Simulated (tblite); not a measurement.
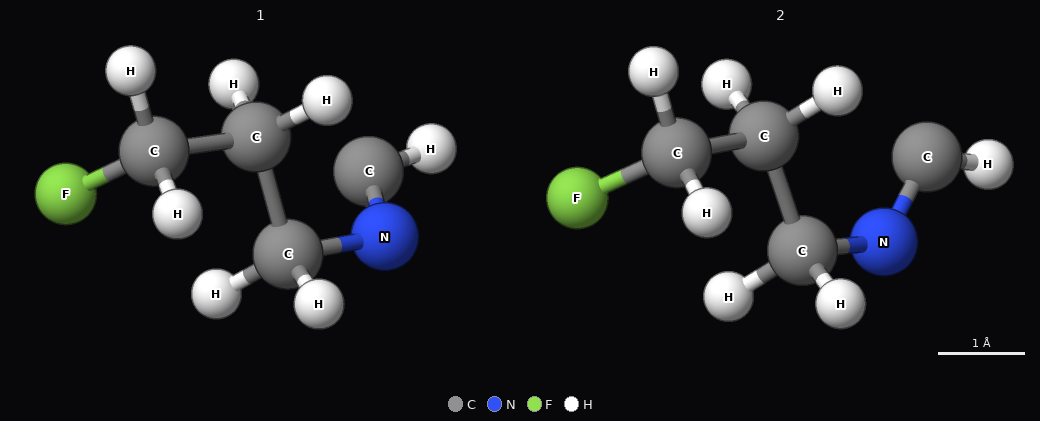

Two geometries of C4H7FN (multiplicity 2), drawn at one scale. One is the start of a relaxation, the other its converged end. A ball-and-stick model, seen from a free direction.

Level of theory: GFN2-xTB geometry optimisation, gas phase (tblite 0.8.0). 

Question: Which geometry has the lower energy?

Answer: Structure 2 is the relaxed one. A C atom moves most after the best rigid fit: 0.52 Å. By element the largest moves are C 0.52 Å, H 0.49 Å, F 0.41 Å, N 0.39 Å. Among the contacts that change: C–N 1.279 → 1.231 Å, C–H 1.121 → 1.095 Å, C–F 1.397 → 1.375 Å, C–N 1.436 → 1.422 Å. Bond angles that change, for instance: C–N–C 116.0° → 130.0°, N–C–C 106.7° → 114.8°, H–C–H 113.8° → 107.6°. Groups turn about C–N by about 55°. The energy falls by 0.475 eV in 79 geometry steps. Cost: 0.33 s on 1 thread of Arm Neoverse V1, with other jobs on the host.
